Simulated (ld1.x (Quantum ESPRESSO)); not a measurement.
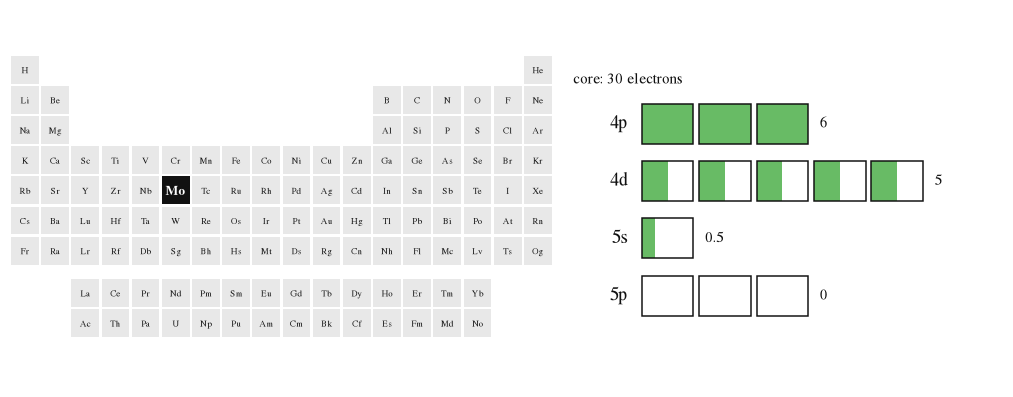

Fig. 1: Left, the place of molybdenum in the periodic table; right, the valence shells of the reference configuration: a box for each of the 2l + 1 orbitals, shaded by the share of the shell that is filled, with the electron count at the right.

**Run report: Mo, pseudopotential generation**

Molybdenum (Mo, Z = 42), core [Ar] 3d10 4s2, reference valence 4p6 4d5 5s0.5 5p0 (an ion of charge +0.5), valence charge 12. Level asked for: ultrasoft potential, PBEsol, scalar-relativistic, made with ld1.x (Quantum ESPRESSO) 7.5.

Input:
```
 &input
   title='Mo', zed=42., rel=1, dft='PBESOL', iswitch=3,
   config='[Kr] 4d5 5s0.5 5p0',
   nld=3, rlderiv=2.45, eminld=-5.0, emaxld=5.0, deld=0.02
 /
 &inputp
   pseudotype=3, tm=.true., lloc=-1, rcloc=1.75,
   nlcc=.false.,
   which_augfun='PSQ', rmatch_augfun=1.80,
   file_pseudopw='Mo.UPF', file_wfcaegen='ae.wfc', file_wfcncgen='nc.wfc', file_beta='beta', file_chi='chi', file_wfcusgen='us.wfc'
 /
6
5S  1  0   0.50   0.00  1.90  2.25  0.0
5S  1  0   0.00  -0.15  1.90  2.25  0.0
4P  2  1   6.00   0.00  1.65  2.10  0.0
5P  3  1   0.00   0.00  1.65  2.10  0.0
4D  3  2   5.00   0.00  1.60  2.15  0.0
4D  3  2   0.00   4.00  1.60  2.15  0.0
 &test
   configts(1)='4p6 4d5 5s0.5 5p0'
 /
```

Run as:
```bash
ld1.x < Mo.in > Mo.out
```

Log:
```
     Program LD1 v.7.5
     --------------------------- All-electron run ----------------------------

     Mo
     scalar relativistic calculation

     atomic number is 42.00
     dft =PBESOL   lsd =0 sic =0 latt =0  beta=0.20 tr2=1.0E-14
     Exchange-correlation= PBESOL
                           (   1   4  10   8   0   0   0)
     mesh =1229 r(mesh) = 100.71859 a.u. xmin = -7.00 dx = 0.01250
     1 Ry =  13.60569312 eV, c = 137.03599908

     n l     nl                  e(Ry)          e(Ha)          e(eV)
     1 0     1S 1( 2.00)     -1456.2642      -728.1321    -19813.4838
     2 0     2S 1( 2.00)      -205.8862      -102.9431     -2801.2247
     2 1     2P 1( 6.00)      -184.1208       -92.0604     -2505.0908
     3 0     3S 1( 2.00)       -35.2183       -17.6092      -479.1699
     3 1     3P 1( 6.00)       -28.0871       -14.0436      -382.1451
     4 0     4S 1( 2.00)        -4.9626        -2.4813       -67.5196
     4 1     4P 1( 6.00)        -3.0645        -1.5322       -41.6940
     3 2     3D 1(10.00)       -16.4752        -8.2376      -224.1572
     4 2     4D 1( 5.00)        -0.5113        -0.2556        -6.9563
     5 0     5S 1( 0.50)        -0.5056        -0.2528        -6.8796
     5 1     5P 1( 0.00)        -0.2433        -0.1217        -3.3105

     final scf error:  1.3E-15 reached in  27 iterations

     Etot =   -8092.675935 Ry,   -4046.337967 Ha, -110106.465315 eV

     Ekin =    8343.585270 Ry,    4171.792635 Ha,  113520.260725 eV
     Encl =  -19498.710411 Ry,   -9749.355205 Ha, -265293.470143 eV
     Eh   =    3304.818756 Ry,    1652.409378 Ha,   44964.349826 eV
     Exc  =    -242.369550 Ry,    -121.184775 Ha,   -3297.605723 eV

     normalization and overlap integrals

     s(1S/1S) =  1.000000  <r> =   0.0352  <r2> =    0.0017  r(max) =   0.0229
     s(2S/2S) =  1.000000  <r> =   0.1538  <r2> =    0.0279  r(max) =   0.1303
     s(2P/2P) =  1.000000  <r> =   0.1340  <r2> =    0.0219  r(max) =   0.1041
     s(3S/3S) =  1.000000  <r> =   0.4292  <r2> =    0.2110  r(max) =   0.3819
     s(3P/3P) =  1.000000  <r> =   0.4308  <r2> =    0.2161  r(max) =   0.3771
     s(4S/4S) =  1.000000  <r> =   1.1078  <r2> =    1.3925  r(max) =   0.9874
     s(4P/4P) =  1.000000  <r> =   1.2386  <r2> =    1.7624  r(max) =   1.0777
     s(3D/3D) =  1.000000  <r> =   0.4154  <r2> =    0.2076  r(max) =   0.3206
     s(4D/4D) =  1.000000  <r> =   1.9425  <r2> =    4.6935  r(max) =   1.3838
     s(5S/5S) =  1.000000  <r> =   3.3881  <r2> =   13.1032  r(max) =   2.8572
     s(5P/5P) =  1.000000  <r> =   4.5742  <r2> =   24.1739  r(max) =   3.7148

     ------------------------ End of All-electron run ------------------------

     --------------------- Generating US pseudopotential ---------------------

      Generating local potential from pseudized AE potential:
      Matching radius rcloc =   1.7500

      Local pseudo, rcloc= 1.755 Estimated cut-off energy=     8.04 Ry
      Wfc-us  5S rcutus= 2.253  Estimated cut-off energy=    23.38 Ry
      Wfc-us  5S rcutus= 2.253  Estimated cut-off energy=    23.73 Ry
      Wfc-us  4P rcutus= 2.090  Estimated cut-off energy=    19.67 Ry
      Wfc-us  5P rcutus= 2.090  Estimated cut-off energy=    36.82 Ry
      Wfc-us  4D rcutus= 2.143  Estimated cut-off energy=    25.06 Ry
      Wfc-us  4D rcutus= 2.143  Estimated cut-off energy=    22.94 Ry

     Q pseudized with Bessel functions
     Expected ecutrho=     137.8152 due to l1=  2   l2=  2

       Warning: n=1, l=0 expected 0 nodes, found 1
       Setting wfc to zero for this iteration
       (This warning will only be printed once per wavefunction)

       Zero norm: self consistency problem; state:  3 (l=  0, j=0.0)

 %%%%%%%%%%%%%%%%%%%%%%%%%%%%%%%%%%%%%%%%%%%%%%%%%%%%%%%%%%%%%%%%%%%%%%%%%%%%%%
     Error in routine chargeps (1):
     negative rho
 %%%%%%%%%%%%%%%%%%%%%%%%%%%%%%%%%%%%%%%%%%%%%%%%%%%%%%%%%%%%%%%%%%%%%%%%%%%%%%

     stopping ...
```

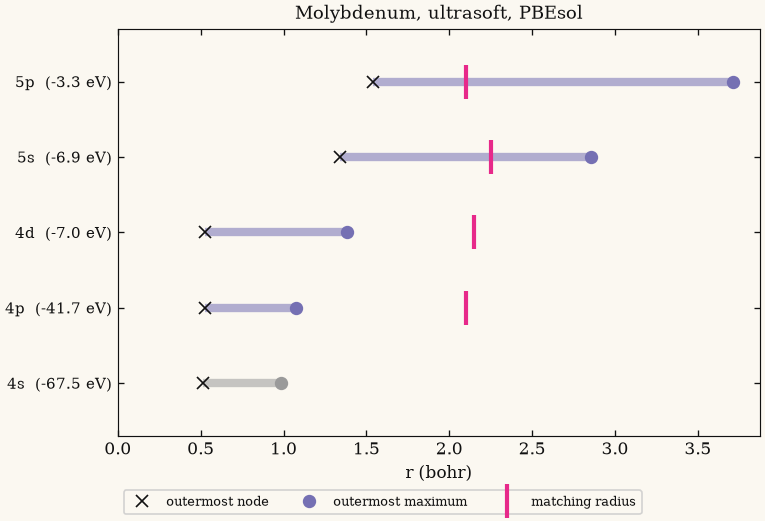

Fig. 2: Outer shells of the all-electron reference atom: each bar runs from the outermost node (or the nucleus) to the outermost maximum of u(r); the tick is the radius chosen for the pseudo-wave. Shells without a tick have no pseudo-wave of their own. Levels, nodes and maxima are from ld1.x, scalar-relativistic.

- Radii against the shells: 4p: 2.10 bohr, outside the maximum; 4d: 2.15 bohr, outside the maximum; 5s: 2.25 bohr, between node and maximum; 5p: 2.10 bohr, between node and maximum.

Outcome:

| quantity | value |
| --- | --- |
| outcome | ended with an error |
| hardware | 1 CPU thread, shared host |

Diagnosis:

The generator stopped with the message “chargeps: negative rho”. In words: the spherical valence density built from the smooth waves and the augmentation charge turned negative at some radius.

Cost: the run behind this lasted 0.16 s of wall time on one thread (processor not recorded).
